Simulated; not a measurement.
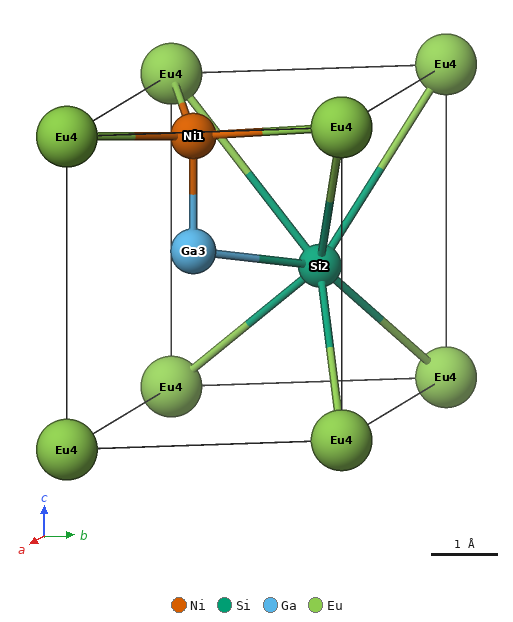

The input geometry (ball-and-stick view of the cell of the calculation, seen slightly off an axis; atoms are numbered from 1 in the order of the input).

**Single-point calculation, with input and output: EuGaNiSi (part 1 of 2)**

The run: single-point calculation of EuGaNiSi (4 atoms in the cell). Method and program: DFT with PBE, PAW plane waves, Ueff = 6.54 eV on Ni d, spin-polarised.

The structure is a generated one, with these elements put on the sites of a known structure type; it need not be a known phase. Figures and captions count atoms from 1; the log counts them from 0 in places.

**The input**
```yaml
crystal:
  lattice:
    - [4.26300195, 0.0, 0.0]
    - [-2.13150048, 3.69187121, 0.0]
    - [0.0, 0.0, 4.96292525]
  atoms:
    - { symbol: Ni, position: [0.6667, 0.3333, 0.925] }
    - { symbol: Si, position: [0.3333, 0.6667, 0.4337] }
    - { symbol: Ga, position: [0.6667, 0.3333, 0.5568] }
    - { symbol: Eu, position: [0.0, 0.0, 0.0] }
kpoints:
  mp_grid: { grid: [6, 6, 5], shift: [0, 0, 0] }
  band_path:
    path:
      - [0.0, 0.0, 0.0]
      - [0.5, 2.8e-07, 0.0]
      - [0.33333333, 0.33333361, 0.0]
      - [0.0, 0.0, 0.0]
      - [0.0, 0.0, 0.5]
      - [0.5, 2.8e-07, 0.5]
      - [0.33333333, 0.33333361, 0.5]
      - [0.0, 0.0, 0.5]
      - [0.5, 2.8e-07, 0.5]
      - [0.5, 2.8e-07, 0.0]
      - [0.33333333, 0.33333361, 0.5]
    npoints: 14
magnetization:
  spin_polarized: true
scf:
  occupations: { method: fermi_dirac }
  lower_state_search: "off"
  max_iter: 200
hamiltonian:
  pseudopotentials: { kind: paw }
  xc: pbe
  hubbard:
    projectors: all-electron-ortho-atomic
    sites: [{ species: Ni, l: d, u_eff: 6.54 }]
basis:
  ecutwfc: 420
  fft_grid_basis: typed
output:
  forces: true
  stress: true
  eigenvalues: true
  bader: true
  populations: true
  elf: true
  write_potential: true
  volumetric_format: npy
  dos:
    e_range: [-12, 8]
    de: 0.05
    projected: { site_lists: { Eu: [Eu], Ga: [Ga], Ni: [Ni], Si: [Si] } }
  write_density: true
checkpoint:
  read: saved_state
```

Run on 1 thread of Arm Neoverse V1, 24 GiB of memory available, shared host.

Launch command:
```bash
dft run input.yaml --threads 1 --pin off --max-ram 2560MiB --backend cpu --events-out ev --progress --plain --runs-dir out
```

**What the program printed**
```
Warning: crystal.lattice misses the space group found at crystal.symmetry.tolerance 1.0e-5 in a digit that the deck types, which is why this is a warning: making the lattice exact moves one of its numbers by a whole unit of that number's last typed decimal, or more. The operation that it misses by the most changes a squared length by the fraction 1.38e-6. The run uses the lattice that is a stretch of the typed one, with no rotation, onto the one that keeps every operation to a double's rounding (on a very oblique basis the stretch itself rounds by more); the deck's lattice vector that moved farthest moved by 1.47e-6 Å. To run the lattice as typed, set crystal.symmetry.tolerance under 1.37e-6, the least fraction by which an operation that the lattice misses changes a squared length (the same key also sets how far an atom may lie from its image, so lowering it can lose operations that the atoms keep only within it), or set crystal.symmetry.detect: false (a key that needs symmetry detection or time reversal refuses this as the deck is read). crystal.lattice made exact, in Å and degrees: [[4.263003222680568, 7.347818023911017e-7, 0.0], [-2.1315004799998736, 3.6918697404358345, 0.0], [0.0, 0.0, 4.96292525]]. Pasted over the deck's crystal.lattice, beside positions in fractional coordinates, it runs the same cell (given as lengths and angles, that cell in the form's own orientation, a rigid turn of the misfit's size from the one run here, for which a checkpoint.post_process_only pass over this run's state can be refused: where this run relaxes nothing, give such a pass this deck's own crystal.lattice, as typed; behind a relaxation, as crystal.lattice, the state's own cell, identity.cell in its checkpoint.json), and a matrix so pasted ends this notice, except on a very skew basis of the lattice, where the rounding of the pasted numbers themselves can read as a misfit: the cell is then moved again, and that move is told again. The lattice as run is in this notice's lattice.as_run_ang field (Run.prep()["deck_notices"] in Python, the deck_notice line of an events file, deck_notices of dft run --dry-run=json, or deck_notices in record.json in the deck's checkpoint.write directory).
Warning: checkpoint.read: basis.xc_grid differs: saved 1, current 2 (points along each axis for each point of the dense box; where the key is left out runs that use forces, runs that use the stress, dielectric runs by a finite field, finite-displacement phonons, runs of phonons.displacement_patterns under a GGA or a meta-GGA, phonons by method: dfpt, dielectric runs by the response, runs on support functions, runs on PAW files under a meta-GGA or a hybrid on one, runs at kind: all_electron or under a hybrid on a GGA, runs under a text's formulas of a gradient, and runs on PAW files that evaluate rPW86 or Becke's exchange or LYP's correlation can take a finer level, which can go by the root key accuracy; a number is taken as typed: the saved number, typed, holds this deck to the state's level, where the deck is accepted there); the SCF iterates at this deck's level from the saved density; a trajectory continued from that state goes on on another energy surface; basis.xc_grid: 1, typed and accepted, keeps it on the saved one
Ni: projections on atomic orbitals take those of the free atom [Ne] 3s2 3p6 3d8 4s2, of charge +0.00 (hamiltonian.pseudopotentials.projection_atoms); the dataset's partial waves leave at most 1.6e-6 of an orbital's norm unspanned inside its sphere
Si: projections on atomic orbitals take those of the free atom [Ne] 3s2 3p2, of charge +0.00 (hamiltonian.pseudopotentials.projection_atoms); the dataset's partial waves leave at most 6.1e-8 of an orbital's norm unspanned inside its sphere
Ga: projections on atomic orbitals take those of the free atom [Ar] 3d10 4s2 4p1, of charge +0.00 (hamiltonian.pseudopotentials.projection_atoms); the dataset's partial waves leave at most 1.1e-6 of an orbital's norm unspanned inside its sphere
Eu: projections on atomic orbitals take those of the free atom [Kr 4d10] 4f7 5s2 5p6 5d0 6s2, of charge +0.00 (hamiltonian.pseudopotentials.projection_atoms); the dataset's partial waves leave at most 1.0e-3 of an orbital's norm unspanned inside its sphere
band count auto-derived: 34 (N_el = 52.0; filled up to band 26; 32 by the electrons, moments and atoms)
Engine: dft, aarch64-unknown-linux-gnu
Pseudopotentials: kind: paw
Pseudopotential: Ni, paw, valence charge 18, recommended cutoff 420 eV (normal), Ni.paw
Pseudopotential: Si, paw, valence charge 4, recommended cutoff 420 eV (normal), Si.paw
Pseudopotential: Ga, paw, valence charge 13, recommended cutoff 420 eV (normal), Ga.paw
Pseudopotential: Eu, paw, valence charge 17, recommended cutoff 420 eV (normal), Eu.paw
Functional definition: PBE
  parameter kappa = 0.804
  parameter beta = 0.06672455060314922
  exchange = pbe_x(kappa = kappa, mu = beta*pi^2/3)
  correlation = pbe_c(beta = beta)
Crystal: 4 atoms, lattice volume = 78.109 Å³
Basis set: ecut = 420 eV, 1499 PW (Γ), exchange–correlation on 60×60×72 points (8 copies of the dense FFT grid, shifted against one another)
Bands: 34, of which v1, the nominal top of the filled ones, is band 26 counted from 1 (25 counted from 0)
Symmetry: 2 space group operations
Space group: Cm (ITA 8), of the structure as read, at distance tolerance 4.3e-5 Å
k-points: 55 of 180 (time reversal used)
Non-local potential: Ni, projectors of the file, l = 0: 3, l = 1: 2, l = 2: 3, l = 3: 1
Non-local potential: Si, projectors of the file, l = 0: 2, l = 1: 2, l = 2: 2
Non-local potential: Ga, projectors of the file, l = 0: 2, l = 1: 2, l = 2: 3, l = 3: 1
Non-local potential: Eu, projectors of the file, l = 0: 3, l = 1: 2, l = 2: 2, l = 3: 3
PAW form: soft (Blöchl's): semilocal exchange-correlation on the pseudo side does not see the compensation charge
PAW one-centre angular grid: Ni, 590 points (default); XC on 64 Gauss nodes
PAW one-centre angular grid: Si, 110 points (default); XC on 64 Gauss nodes
PAW one-centre angular grid: Ga, 590 points (default); XC on 64 Gauss nodes
PAW one-centre angular grid: Eu, 590 points (default); XC on 64 Gauss nodes
Initial density: read from a saved state, or passed on in memory by an earlier SCF of this step, an earlier step, the calling program or the single point that the run made first
Initial wavefunctions: pseudopotential atomic-orbital guess
Functional: x = pbe(κ = 0.804, μ = 0.2195149727645171), c = pbe(β = 0.06672455060314922)
iter 1 solved again at ethr=4.30e-5 eV; its pass at ethr=3.10e-3 eV (dr2=2.24e-2 eV) is discarded
SCF iter   1: F=—  HF=-19019.838003 eV  |F-HF|=—  |Δ(HF+E_count)|=         —  Δρ=7.22e-3 (↑7.22e-3 ↓4.74e-3)  dr2=2.02e-2  dr2_m=2.04e-2  M=6.789 μB ∫|m|=6.923 μB  β_m=0.30  ethr=4.30e-5  ⟨swp⟩=2.0  Hψ=21742  notcnv=0
preconditioner: auto → Kerker (q_TF=auto, 2.549 Å⁻¹)  [metal: Δε(μ)=0.045 eV  Ē_g=11.064 eV  σ=0.100 eV  W_gap=0.11  n_scr=22 (ndim 8)  ℏωp=27.2 eV  f_vac=0.000  D(μ)=3.10/eV (n_scr^D=22)]
spin=Collinear: Kerker preconditioning applied to the charge; magnetization (m = ρ↑ − ρ↓) channel mixes plain (no charge-response kernel on spin).
SCF iter   2: F=—  HF=-19019.977572 eV  |F-HF|=—  |Δ(HF+E_count)|=   1.40e-1  Δρ=8.89e-3 (↑8.89e-3 ↓3.36e-3)  dr2=4.95e-2  dr2_m=1.94e-2  M=6.686 μB ∫|m|=6.826 μB  β_m=0.23  ethr=3.88e-5  ⟨swp⟩=2.2  Hψ=6453  notcnv=0
SCF iter   3: F=—  HF=-19019.993602 eV  |F-HF|=—  |Δ(HF+E_count)|=   1.60e-2  Δρ=3.95e-3 (↑3.95e-3 ↓3.10e-3)  dr2=3.52e-3  dr2_m=7.55e-3  M=6.767 μB ∫|m|=6.901 μB  β_m=0.11  ethr=3.88e-5  ⟨swp⟩=2.1  Hψ=4700  notcnv=0
SCF iter   4: F=—  HF=-19020.050374 eV  |F-HF|=—  |Δ(HF+E_count)|=   5.68e-2  Δρ=2.69e-3 (↑2.69e-3 ↓2.36e-3)  dr2=5.44e-4  dr2_m=4.03e-3  M=6.755 μB ∫|m|=6.889 μB  β_m=0.19  ethr=6.78e-6  ⟨swp⟩=2.0  Hψ=5580  notcnv=0
SCF iter   5: F=—  HF=-19020.132375 eV  |F-HF|=—  |Δ(HF+E_count)|=   8.20e-2  Δρ=7.10e-4 (↑7.10e-4 ↓6.05e-4)  dr2=1.88e-4  dr2_m=2.58e-4  M=6.757 μB ∫|m|=6.890 μB  β_m=0.42  ethr=1.05e-6  ⟨swp⟩=2.1  Hψ=7073  notcnv=0
SCF iter   6: F=—  HF=-19020.138833 eV  |F-HF|=—  |Δ(HF+E_count)|=   6.46e-3  Δρ=2.48e-4 (↑2.48e-4 ↓1.26e-4)  dr2=8.56e-5  dr2_m=1.08e-5  M=6.755 μB ∫|m|=6.888 μB  β_m=0.71  ethr=3.61e-7  ⟨swp⟩=2.0  Hψ=6377  notcnv=0
SCF iter   7: F=—  HF=-19020.138872 eV  |F-HF|=—  |Δ(HF+E_count)|=   3.96e-5  Δρ=8.72e-5 (↑8.72e-5 ↓3.08e-5)  dr2=1.32e-5  dr2_m=1.09e-6  M=6.756 μB ∫|m|=6.889 μB  β_m=0.81  ethr=1.65e-7  ⟨swp⟩=2.0  Hψ=5404  notcnv=0
SCF iter   8: F=—  HF=-19020.138871 eV  |F-HF|=—  |Δ(HF+E_count)|=   1.00e-6  Δρ=1.05e-4 (↑1.05e-4 ↓1.90e-5)  dr2=9.10e-6  dr2_m=1.94e-6  M=6.758 μB ∫|m|=6.890 μB  β_m=0.90  ethr=2.54e-8  ⟨swp⟩=2.5  Hψ=6175  notcnv=0
SCF iter   9: F=—  HF=-19020.138872 eV  |F-HF|=—  |Δ(HF+E_count)|=   3.46e-7  Δρ=9.09e-5 (↑9.09e-5 ↓1.07e-5)  dr2=6.61e-6  dr2_m=1.46e-6  M=6.758 μB ∫|m|=6.890 μB  β_m=0.73  ethr=1.75e-8  ⟨swp⟩=2.0  Hψ=5224  notcnv=0
SCF iter  10: F=—  HF=-19020.138871 eV  |F-HF|=—  |Δ(HF+E_count)|=   4.72e-7  Δρ=1.39e-5 (↑1.39e-5 ↓4.12e-6)  dr2=2.47e-7  dr2_m=3.04e-8  M=6.757 μB ∫|m|=6.890 μB  β_m=0.67  ethr=1.27e-8  ⟨swp⟩=1.1  Hψ=3867  notcnv=0
SCF iter  11: F=-19020.138871 eV  HF=-19020.138871 eV  |F-HF|=4.61e-8  |Δ(HF+E_count)|=   1.81e-8  Δρ=8.99e-6 (↑8.99e-6 ↓2.32e-6)  dr2=7.64e-8  dr2_m=1.43e-8  M=6.757 μB ∫|m|=6.889 μB  ethr=1.92e-10  ⟨swp⟩=9.7  Hψ=26464  notcnv=0
SCF 1 converged in 11 iterations: F = -19020.138871 eV  dr2 = 7.64e-8
  greatest PAW one-centre occupation: 1.004 electrons in one spin orbital (limit 2), on the Ni atom at site 0 (counted from 0), in its partial waves of l = 1
```

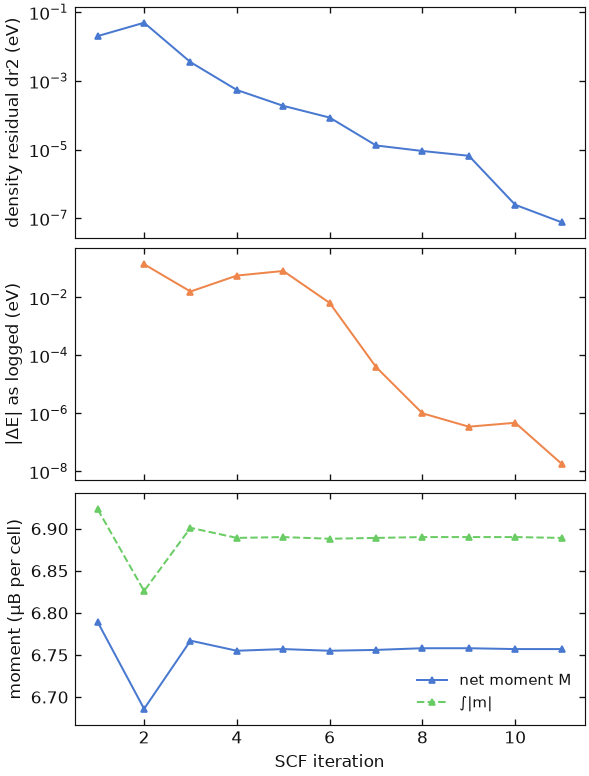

Convergence of the self-consistent field: density residual dr2, size of the energy change and magnetic moment against the SCF iteration. The residual comes down, with one marked jump up, by a factor of about 2.5, at step 2. The net moment starts and ends at 6.8 μB per cell.

Run time: the run behind this (4 atoms in its input) took 2.4 min on one thread of Arm Neoverse V1. The machine was shared with other jobs. The program was a development build.
